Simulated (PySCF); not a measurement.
**C5H5F: core binding energies at several levels of theory**

How much do the core binding energies of C5H5F (`F[C@@]12C=C[C@@H]1C2`) depend on the level of theory, and what does each level cost?

Computed with PySCF 2.14.0, with density-fitted response routines of our own, on a single molecule in the gas phase. Atoms are numbered from 0 throughout.

## 1. Starting geometry

11 atoms, charge 0, multiplicity 1; geometry from: GFN2-xTB. The atoms were then displaced at random by about 0.01 Å, so the start is not that level's minimum.

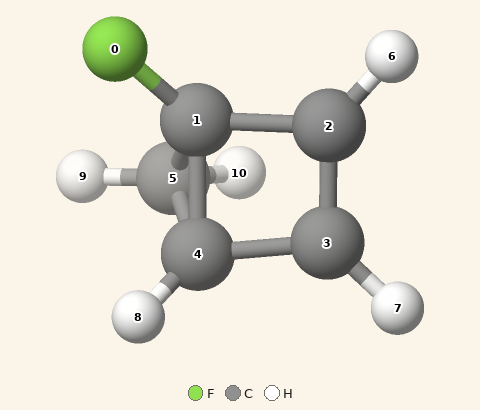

The starting geometry (fluorine green, carbon grey, hydrogen white), atoms numbered.

## 2. Relaxing the molecule at PBE0-D3(BJ)/def2-SVP

Job settings and geometry (Å):

```
{"job": {"xc": "PBE0", "basis": "def2-SVP", "d3": "d3bj", "grid": 1, "shake": 0.01, "kind": "geom"}, "charge": 0, "multiplicity": 1}
F      0.848830     1.793270    -0.933390
C      0.275260     0.785300    -0.253520
C     -1.188220     0.667670     0.163690
C     -1.163380    -0.632250    -0.098830
C      0.236980    -0.682650    -0.601640
C      1.112260    -0.171350     0.537260
H     -1.829100     1.377620     0.614600
H     -1.893510    -1.414510     0.056890
H      0.615780    -1.199620    -1.426050
H      2.176440    -0.148220     0.351580
H      0.846770    -0.401080     1.573750
```

Command:

```
$ OMP_NUM_THREADS=1 python probes_run.py task.json out
```

This one command runs all jobs of the session in turn.

Standard output:

```text
step   0  E = -292.72303398  max force = 0.032557
step   1  E = -292.72847433  max force = 0.006538
step   2  E = -292.72864099  max force = 0.001520
step   3  E = -292.72865908  max force = 0.001415
step   4  E = -292.72867091  max force = 0.001425
step   5  E = -292.72868500  max force = 0.000508
step   6  E = -292.72868759  max force = 0.000230
optimisation converged
```

Run time: 28 s. Hardware: 1 thread of Arm Neoverse V1, shared host; peak memory 0.45 GiB.

The steps of the relaxation:

| step | energy from step 0 (eV) | largest force component (eV/Å) |
| --- | --- | --- |
| 0 | 0.0000 | 1.6741 |
| 1 | -0.1480 | 0.3362 |
| 2 | -0.1526 | 0.0782 |
| 3 | -0.1531 | 0.0728 |
| 4 | -0.1534 | 0.0733 |
| 5 | -0.1538 | 0.0261 |
| 6 | -0.1538 | 0.0118 |

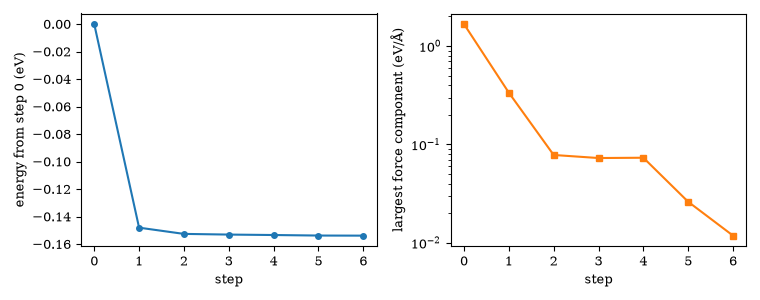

Energy and largest force along the relaxation.

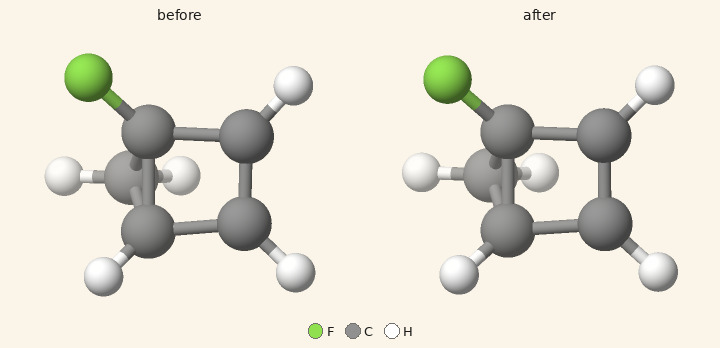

Before and after, at one scale.

Close pairs (by a distance rule), those that changed most:

| bond | before (Å) | after (Å) | change (Å) |
| --- | --- | --- | --- |
| C4–H8 | 1.044 | 1.091 | +0.047 |
| C2–H6 | 1.057 | 1.093 | +0.035 |
| C3–C4 | 1.489 | 1.519 | +0.030 |
| C2–C3 | 1.326 | 1.345 | +0.018 |
| C5–H9 | 1.081 | 1.096 | +0.016 |
| C1–C2 | 1.526 | 1.512 | -0.014 |
| C3–H7 | 1.081 | 1.093 | +0.012 |
| C1–C4 | 1.509 | 1.498 | -0.012 |

The end geometry stands in the next job.

| at the end point | value |
| --- | --- |
| point group (found at 0.08 Å tolerance) | C1 |
| rotational constants (GHz, main isotopes) | 6.620, 4.069, 3.146 |
| dipole moment (D) | 1.52 |

## 3. Core holes by ΔSCF: SCAN, X2C

Job settings and geometry (Å):

```
{"job": {"kind": "xps"}, "charge": 0, "multiplicity": 1}
F      0.775809     1.614902    -0.963784
C      0.224408     0.627480    -0.239502
C     -1.238356     0.533682     0.133043
C     -1.253287    -0.790273    -0.102613
C      0.197491    -0.837247    -0.550274
C      1.072250    -0.302437     0.579645
H     -1.923999     1.228416     0.624196
H     -1.960918    -1.584286     0.150401
H      0.611125    -1.326380    -1.433923
H      2.143448    -0.247539     0.353552
H      0.821637    -0.524513     1.622578
```

With the program's defaults for keys left out, this is: delta-SCF UKS SCAN, pcX-2 on the ionised atom, pcseg-1 elsewhere, spin-free X2C.

Standard output:

```text
ground state, core basis on atom 0 (F), 140 functions
  cycle   1  E = -293.23597393  |g| = 5.79e-01
  cycle   2  E = -293.18433651  |g| = 8.39e-01
  cycle   3  E = -293.29567411  |g| = 1.04e-01
  cycle   4  E = -293.29743451  |g| = 4.08e-02
  cycle   5  E = -293.29775581  |g| = 1.58e-02
  cycle   6  E = -293.29781013  |g| = 7.49e-03
  cycle   7  E = -293.29782333  |g| = 1.74e-03
  cycle   8  E = -293.29782481  |g| = 4.59e-04
  E(ground) = -293.30671618 Eh
hole in F 1s of atom 0
  cycle   1  E = -266.94200641  |g| = 2.58e+00
  cycle   2  E = -266.25377207  |g| = 2.42e+00
  cycle   3  E = -267.48249317  |g| = 8.27e-01
  cycle   4  E = -267.69658171  |g| = 5.10e-01
  cycle   5  E = -267.80989868  |g| = 2.14e-01
  cycle   6  E = -267.83457175  |g| = 6.02e-02
  cycle   7  E = -267.83628233  |g| = 1.31e-02
  cycle   8  E = -267.83635991  |g| = 5.32e-03
  cycle   9  E = -267.83637407  |g| = 1.17e-03
  cycle  10  E = -267.83637447  |g| = 7.50e-04
  cycle  11  E = -267.83637511  |g| = 2.25e-04
  E(ion) = -267.85010864 Eh   <S^2> = 0.7570   hole on atom = 1.000   binding energy = 692.710 eV
ground state, core basis on atom 1 (C), 140 functions
  cycle   1  E = -293.25905531  |g| = 1.02e-01
  cycle   2  E = -293.25661306  |g| = 1.48e-01
  cycle   3  E = -293.26009126  |g| = 1.94e-02
  cycle   4  E = -293.26013839  |g| = 8.93e-03
  cycle   5  E = -293.26015780  |g| = 2.28e-03
  cycle   6  E = -293.26015900  |g| = 4.99e-04
  E(ground) = -293.26624915 Eh
hole in C 1s of atom 1
  cycle   1  E = -281.92297385  |g| = 1.52e+00
  cycle   2  E = -280.39263264  |g| = 2.38e+00
  cycle   3  E = -282.39330508  |g| = 4.63e-01
  cycle   4  E = -282.41737300  |g| = 3.63e-01
  cycle   5  E = -282.48307680  |g| = 1.32e-01
  cycle   6  E = -282.49109568  |g| = 3.59e-02
  cycle   7  E = -282.49173020  |g| = 1.21e-02
  cycle   8  E = -282.49179616  |g| = 7.42e-03
  cycle   9  E = -282.49182646  |g| = 2.55e-03
  cycle  10  E = -282.49183845  |g| = 2.06e-03
  cycle  11  E = -282.49184702  |g| = 1.33e-03
  cycle  12  E = -282.49185584  |g| = 1.13e-03
  cycle  13  E = -282.49186518  |g| = 1.02e-03
  cycle  14  E = -282.49187865  |g| = 8.08e-04
  cycle  15  E = -282.49188909  |g| = 5.74e-04
  cycle  16  E = -282.49188944  |g| = 2.85e-04
  E(ion) = -282.49775584 Eh   <S^2> = 0.7863   hole on atom = 1.000   binding energy = 293.026 eV
ground state, core basis on atom 2 (C), 140 functions
  cycle   1  E = -293.25459486  |g| = 5.95e-02
  cycle   2  E = -293.25430123  |g| = 4.03e-02
  cycle   3  E = -293.25420513  |g| = 4.39e-02
  cycle   4  E = -293.25468272  |g| = 9.48e-03
  cycle   5  E = -293.25470797  |g| = 9.62e-04
  cycle   6  E = -293.25470888  |g| = 3.70e-04
  E(ground) = -293.26171386 Eh
hole in C 1s of atom 2
  cycle   1  E = -281.99116865  |g| = 1.51e+00
  cycle   2  E = -280.93266930  |g| = 2.06e+00
  cycle   3  E = -282.46119131  |g| = 4.93e-01
  cycle   4  E = -282.53589300  |g| = 2.84e-01
  cycle   5  E = -282.57034492  |g| = 6.88e-02
  cycle   6  E = -282.57209726  |g| = 2.17e-02
  cycle   7  E = -282.57234050  |g| = 1.04e-02
  cycle   8  E = -282.57243726  |g| = 5.96e-03
  cycle   9  E = -282.57247934  |g| = 4.00e-03
  cycle  10  E = -282.57252895  |g| = 2.56e-03
  cycle  11  E = -282.57254351  |g| = 1.24e-03
  cycle  12  E = -282.57254519  |g| = 1.19e-03
  cycle  13  E = -282.57254656  |g| = 3.22e-04
  E(ion) = -282.57902571 Eh   <S^2> = 0.8191   hole on atom = 1.000   binding energy = 290.691 eV
ground state, core basis on atom 3 (C), 140 functions
  cycle   1  E = -293.25417962  |g| = 6.17e-02
  cycle   2  E = -293.25336317  |g| = 6.14e-02
  cycle   3  E = -293.25381133  |g| = 4.56e-02
  cycle   4  E = -293.25435770  |g| = 8.89e-03
  cycle   5  E = -293.25437739  |g| = 6.41e-04
  cycle   6  E = -293.25437706  |g| = 2.58e-04
  E(ground) = -293.26131427 Eh
hole in C 1s of atom 3
  cycle   1  E = -281.98613529  |g| = 1.51e+00
  cycle   2  E = -280.81688424  |g| = 2.10e+00
  cycle   3  E = -282.45081723  |g| = 4.98e-01
  cycle   4  E = -282.51878379  |g| = 3.17e-01
  cycle   5  E = -282.56279614  |g| = 1.06e-01
  cycle   6  E = -282.56718722  |g| = 4.38e-02
  cycle   7  E = -282.56823706  |g| = 1.13e-02
  cycle   8  E = -282.56837882  |g| = 7.69e-03
  cycle   9  E = -282.56846056  |g| = 5.17e-03
  cycle  10  E = -282.56855174  |g| = 3.52e-03
  cycle  11  E = -282.56857411  |g| = 2.08e-03
  cycle  12  E = -282.56857816  |g| = 1.07e-03
  cycle  13  E = -282.56857869  |g| = 4.76e-04
  E(ion) = -282.57553022 Eh   <S^2> = 0.8368   hole on atom = 1.000   binding energy = 290.775 eV
ground state, core basis on atom 4 (C), 140 functions
  cycle   1  E = -293.25473997  |g| = 6.09e-02
  cycle   2  E = -293.25429182  |g| = 4.72e-02
  cycle   3  E = -293.25433559  |g| = 4.49e-02
  cycle   4  E = -293.25487006  |g| = 1.12e-02
  cycle   5  E = -293.25490157  |g| = 7.69e-04
  cycle   6  E = -293.25490295  |g| = 1.90e-04
  E(ground) = -293.26201102 Eh
hole in C 1s of atom 4
  cycle   1  E = -281.98931304  |g| = 1.52e+00
  cycle   2  E = -280.91569606  |g| = 2.11e+00
  cycle   3  E = -282.46322718  |g| = 4.86e-01
  cycle   4  E = -282.49915004  |g| = 3.68e-01
  cycle   5  E = -282.55854407  |g| = 1.01e-01
  cycle   6  E = -282.56264067  |g| = 4.82e-02
  cycle   7  E = -282.56360454  |g| = 1.28e-02
  cycle   8  E = -282.56368480  |g| = 5.97e-03
  cycle   9  E = -282.56371764  |g| = 2.44e-03
  cycle  10  E = -282.56373586  |g| = 1.80e-03
  cycle  11  E = -282.56374950  |g| = 1.56e-03
  cycle  12  E = -282.56376218  |g| = 1.23e-03
  cycle  13  E = -282.56378004  |g| = 8.21e-04
  cycle  14  E = -282.56379159  |g| = 6.24e-04
  cycle  15  E = -282.56379188  |g| = 4.50e-04
  E(ion) = -282.56979394 Eh   <S^2> = 0.7849   hole on atom = 1.000   binding energy = 290.950 eV
ground state, core basis on atom 5 (C), 140 functions
  cycle   1  E = -293.25301881  |g| = 5.75e-02
  cycle   2  E = -293.25296090  |g| = 2.21e-02
  cycle   3  E = -293.25293102  |g| = 2.47e-02
  cycle   4  E = -293.25307858  |g| = 3.50e-03
  cycle   5  E = -293.25308037  |g| = 9.31e-04
  cycle   6  E = -293.25308089  |g| = 2.40e-04
  E(ground) = -293.26007637 Eh
hole in C 1s of atom 5
  cycle   1  E = -281.98388496  |g| = 1.51e+00
  cycle   2  E = -281.00618016  |g| = 2.03e+00
  cycle   3  E = -282.48049866  |g| = 4.30e-01
  cycle   4  E = -282.52825767  |g| = 2.77e-01
  cycle   5  E = -282.55219666  |g| = 8.44e-02
  cycle   6  E = -282.55443371  |g| = 3.58e-02
  cycle   7  E = -282.55499531  |g| = 1.69e-02
  cycle   8  E = -282.55512830  |g| = 7.04e-03
  cycle   9  E = -282.55516058  |g| = 1.76e-03
  cycle  10  E = -282.55516609  |g| = 1.14e-03
  cycle  11  E = -282.55516822  |g| = 6.92e-04
  cycle  12  E = -282.55516870  |g| = 5.52e-04
  cycle  13  E = -282.55516979  |g| = 5.35e-04
  cycle  14  E = -282.55517058  |g| = 5.35e-04
  cycle  15  E = -282.55517146  |g| = 5.35e-04
  cycle  16  E = -282.55516898  |g| = 5.34e-04
  cycle  17  E = -282.55516142  |g| = 5.61e-04
  cycle  18  E = -282.55514836  |g| = 9.39e-04
  cycle  19  E = -282.55512346  |g| = 2.87e-03
  cycle  20  E = -282.55514128  |g| = 1.33e-03
  cycle  21  E = -282.55509605  |g| = 4.01e-03
  cycle  22  E = -282.55507987  |g| = 4.77e-03
  cycle  23  E = -282.55508196  |g| = 4.69e-03
  cycle  24  E = -282.55509377  |g| = 4.13e-03
  cycle  25  E = -282.55508749  |g| = 4.52e-03
  cycle  26  E = -282.55510336  |g| = 3.91e-03
  cycle  27  E = -282.55510058  |g| = 4.00e-03
  cycle  28  E = -282.55515646  |g| = 1.83e-03
  cycle  29  E = -282.55516233  |g| = 1.93e-03
  cycle  30  E = -282.55516203  |g| = 1.98e-03
  cycle  31  E = -282.55516261  |g| = 2.17e-03
  cycle  32  E = -282.55516468  |g| = 2.18e-03
  cycle  33  E = -282.55516874  |g| = 2.24e-03
  cycle  34  E = -282.55517249  |g| = 2.23e-03
  cycle  35  E = -282.55516388  |g| = 2.31e-03
  cycle  36  E = -282.55519467  |g| = 3.35e-03
  cycle  37  E = -282.55519446  |g| = 3.21e-03
  cycle  38  E = -282.55519802  |g| = 6.23e-04
  cycle  39  E = -282.55519810  |g| = 4.88e-04
  E(ion) = -282.56122727 Eh   <S^2> = 0.7796   hole on atom = 1.000   binding energy = 291.131 eV
```

Run time: 49 s. Hardware: 1 thread of Arm Neoverse V1, shared host; peak memory 0.48 GiB.

Binding energies by hole, beside the orbital energy of the ground state; the difference holds orbital relaxation and, for a density functional, its self-interaction error:

| hole | stands for | environment | ΔSCF (eV) | −ε (eV) | ⟨S²⟩ |
| --- | --- | --- | --- | --- | --- |
| F1s on F0 | F0 | fluorine on an sp3 carbon | 692.71 | 666.8 | 0.757 |
| C1s on C1 | C1 | three-membered-ring carbon bearing a halogen | 293.03 | 276.2 | 0.786 |
| C1s on C2 | C2 | alkene CH | 290.69 | 274.1 | 0.819 |
| C1s on C3 | C3 | alkene CH | 290.77 | 274.3 | 0.837 |
| C1s on C4 | C4 | three-membered-ring carbon | 290.95 | 274.2 | 0.785 |
| C1s on C5 | C5 | three-membered-ring carbon | 291.13 | 274.3 | 0.780 |

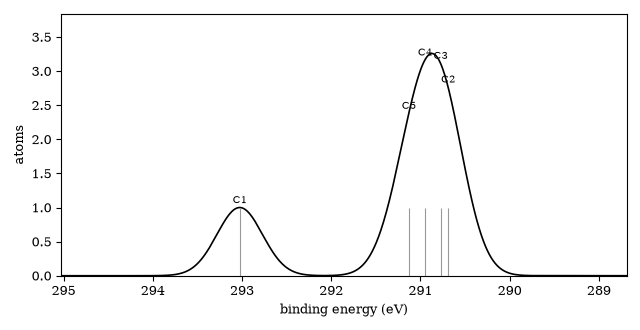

The C1s photoelectron lines, weighted by the number of atoms. Lines are broadened to a width of 0.60 eV (Gaussian).

## 4. X-ray photoelectron lines: B3LYP, X2C

Same as in step 3 but for these lines:

```diff
@@ -1,2 +1,2 @@
-{"job": {"kind": "xps"}, "charge": 0, "multiplicity": 1}
+{"job": {"kind": "xps", "xc": "B3LYP"}, "charge": 0, "multiplicity": 1}
 F      0.775809     1.614902    -0.963784
```

Method: delta-SCF UKS B3LYP, pcX-2 on the ionised atom, pcseg-1 elsewhere, spin-free X2C.

Standard output:

```text
ground state, core basis on atom 0 (F), 140 functions
  cycle   1  E = -293.38064405  |g| = 5.20e-01
  cycle   2  E = -293.34809360  |g| = 7.24e-01
  cycle   3  E = -293.42779353  |g| = 7.44e-02
  cycle   4  E = -293.42868323  |g| = 3.26e-02
  cycle   5  E = -293.42891418  |g| = 9.11e-03
  cycle   6  E = -293.42893009  |g| = 4.35e-03
  cycle   7  E = -293.42893572  |g| = 7.91e-04
  cycle   8  E = -293.42893601  |g| = 1.54e-04
  E(ground) = -293.42881420 Eh
hole in F 1s of atom 0
  cycle   1  E = -267.08263375  |g| = 2.60e+00
  cycle   2  E = -266.83929650  |g| = 2.25e+00
  cycle   3  E = -267.84881906  |g| = 5.46e-01
  cycle   4  E = -267.89236393  |g| = 4.24e-01
  cycle   5  E = -267.97985496  |g| = 8.70e-02
  cycle   6  E = -267.98335951  |g| = 2.93e-02
  cycle   7  E = -267.98376809  |g| = 5.50e-03
  cycle   8  E = -267.98378285  |g| = 9.95e-04
  cycle   9  E = -267.98378366  |g| = 2.73e-04
  E(ion) = -267.98358498 Eh   <S^2> = 0.7549   hole on atom = 1.000   binding energy = 692.400 eV
ground state, core basis on atom 1 (C), 140 functions
  cycle   1  E = -293.38330023  |g| = 8.00e-02
  cycle   2  E = -293.38209494  |g| = 1.10e-01
  cycle   3  E = -293.38405143  |g| = 1.04e-02
  cycle   4  E = -293.38406079  |g| = 6.63e-03
  cycle   5  E = -293.38407212  |g| = 7.52e-04
  cycle   6  E = -293.38407172  |g| = 1.26e-04
  E(ground) = -293.38360838 Eh
hole in C 1s of atom 1
  cycle   1  E = -282.05023458  |g| = 1.53e+00
  cycle   2  E = -281.00069703  |g| = 2.17e+00
  cycle   3  E = -282.55730592  |g| = 3.69e-01
  cycle   4  E = -282.58716556  |g| = 2.32e-01
  cycle   5  E = -282.61055192  |g| = 7.07e-02
  cycle   6  E = -282.61282277  |g| = 2.08e-02
  cycle   7  E = -282.61300413  |g| = 4.46e-03
  cycle   8  E = -282.61301362  |g| = 2.24e-03
  cycle   9  E = -282.61301703  |g| = 6.92e-04
  cycle  10  E = -282.61301825  |g| = 4.14e-04
  E(ion) = -282.61258925 Eh   <S^2> = 0.7630   hole on atom = 1.000   binding energy = 293.094 eV
ground state, core basis on atom 2 (C), 140 functions
  cycle   1  E = -293.37991812  |g| = 4.78e-02
  cycle   2  E = -293.37976251  |g| = 3.70e-02
  cycle   3  E = -293.37996440  |g| = 2.02e-02
  cycle   4  E = -293.38004395  |g| = 6.83e-03
  cycle   5  E = -293.38005536  |g| = 7.43e-04
  cycle   6  E = -293.38005470  |g| = 1.78e-04
  E(ground) = -293.37970040 Eh
hole in C 1s of atom 2
  cycle   1  E = -282.12101381  |g| = 1.52e+00
  cycle   2  E = -281.29267189  |g| = 1.96e+00
  cycle   3  E = -282.62405516  |g| = 3.92e-01
  cycle   4  E = -282.67232878  |g| = 2.12e-01
  cycle   5  E = -282.69172486  |g| = 4.18e-02
  cycle   6  E = -282.69247334  |g| = 1.33e-02
  cycle   7  E = -282.69257997  |g| = 4.22e-03
  cycle   8  E = -282.69261211  |g| = 2.59e-03
  cycle   9  E = -282.69262602  |g| = 1.86e-03
  cycle  10  E = -282.69263406  |g| = 6.18e-04
  cycle  11  E = -282.69263481  |g| = 1.87e-04
  E(ion) = -282.69230679 Eh   <S^2> = 0.7785   hole on atom = 1.000   binding energy = 290.819 eV
ground state, core basis on atom 3 (C), 140 functions
  cycle   1  E = -293.37954674  |g| = 4.57e-02
  cycle   2  E = -293.37922616  |g| = 4.14e-02
  cycle   3  E = -293.37947554  |g| = 2.66e-02
  cycle   4  E = -293.37965507  |g| = 2.25e-03
  cycle   5  E = -293.37965707  |g| = 2.59e-04
  E(ground) = -293.37935914 Eh
hole in C 1s of atom 3
  cycle   1  E = -282.11606862  |g| = 1.52e+00
  cycle   2  E = -281.27399397  |g| = 1.96e+00
  cycle   3  E = -282.62153803  |g| = 3.81e-01
  cycle   4  E = -282.66914682  |g| = 1.99e-01
  cycle   5  E = -282.68767422  |g| = 4.13e-02
  cycle   6  E = -282.68845385  |g| = 1.38e-02
  cycle   7  E = -282.68856176  |g| = 4.61e-03
  cycle   8  E = -282.68860353  |g| = 2.83e-03
  cycle   9  E = -282.68862410  |g| = 2.29e-03
  cycle  10  E = -282.68863459  |g| = 7.15e-04
  cycle  11  E = -282.68863577  |g| = 2.03e-04
  E(ion) = -282.68848597 Eh   <S^2> = 0.7830   hole on atom = 1.000   binding energy = 290.913 eV
ground state, core basis on atom 4 (C), 140 functions
  cycle   1  E = -293.37952994  |g| = 4.35e-02
  cycle   2  E = -293.37948929  |g| = 2.13e-02
  cycle   3  E = -293.37953053  |g| = 1.68e-02
  cycle   4  E = -293.37959398  |g| = 2.07e-03
  cycle   5  E = -293.37959426  |g| = 2.41e-04
  E(ground) = -293.37925889 Eh
hole in C 1s of atom 4
  cycle   1  E = -282.11788891  |g| = 1.53e+00
  cycle   2  E = -281.27508336  |g| = 1.99e+00
  cycle   3  E = -282.62669142  |g| = 3.70e-01
  cycle   4  E = -282.65704113  |g| = 2.46e-01
  cycle   5  E = -282.68241866  |g| = 5.85e-02
  cycle   6  E = -282.68389319  |g| = 2.20e-02
  cycle   7  E = -282.68409022  |g| = 4.68e-03
  cycle   8  E = -282.68410060  |g| = 2.03e-03
  cycle   9  E = -282.68410428  |g| = 6.35e-04
  cycle  10  E = -282.68410551  |g| = 3.02e-04
  E(ion) = -282.68377458 Eh   <S^2> = 0.7621   hole on atom = 1.000   binding energy = 291.039 eV
ground state, core basis on atom 5 (C), 140 functions
  cycle   1  E = -293.37841894  |g| = 4.46e-02
  cycle   2  E = -293.37833841  |g| = 2.66e-02
  cycle   3  E = -293.37841991  |g| = 1.86e-02
  cycle   4  E = -293.37850103  |g| = 4.03e-03
  cycle   5  E = -293.37850544  |g| = 3.87e-04
  E(ground) = -293.37834555 Eh
hole in C 1s of atom 5
  cycle   1  E = -282.11368086  |g| = 1.52e+00
  cycle   2  E = -281.36741679  |g| = 1.91e+00
  cycle   3  E = -282.63219779  |g| = 3.31e-01
  cycle   4  E = -282.66583562  |g| = 1.75e-01
  cycle   5  E = -282.67567231  |g| = 4.45e-02
  cycle   6  E = -282.67632535  |g| = 1.45e-02
  cycle   7  E = -282.67642913  |g| = 4.31e-03
  cycle   8  E = -282.67643731  |g| = 2.54e-03
  cycle   9  E = -282.67644236  |g| = 6.43e-04
  cycle  10  E = -282.67644267  |g| = 2.16e-04
  E(ion) = -282.67627041 Eh   <S^2> = 0.7618   hole on atom = 1.000   binding energy = 291.218 eV
```

Wall time 40 s (1 thread of Arm Neoverse V1, shared host); peak memory 0.55 GiB.

Binding energies by hole, beside the orbital energy of the ground state; the difference holds orbital relaxation and, for a density functional, its self-interaction error:

| hole | stands for | environment | ΔSCF (eV) | −ε (eV) | ⟨S²⟩ |
| --- | --- | --- | --- | --- | --- |
| F1s on F0 | F0 | fluorine on an sp3 carbon | 692.40 | 672.2 | 0.755 |
| C1s on C1 | C1 | three-membered-ring carbon bearing a halogen | 293.09 | 279.5 | 0.763 |
| C1s on C2 | C2 | alkene CH | 290.82 | 277.5 | 0.778 |
| C1s on C3 | C3 | alkene CH | 290.91 | 277.6 | 0.783 |
| C1s on C4 | C4 | three-membered-ring carbon | 291.04 | 277.5 | 0.762 |
| C1s on C5 | C5 | three-membered-ring carbon | 291.22 | 277.6 | 0.762 |

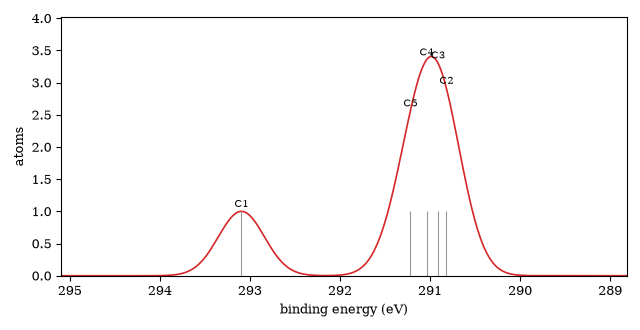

The C1s photoelectron lines, weighted by the number of atoms. Lines are broadened to a width of 0.60 eV (Gaussian).

(Continued in part 2 of 4.)
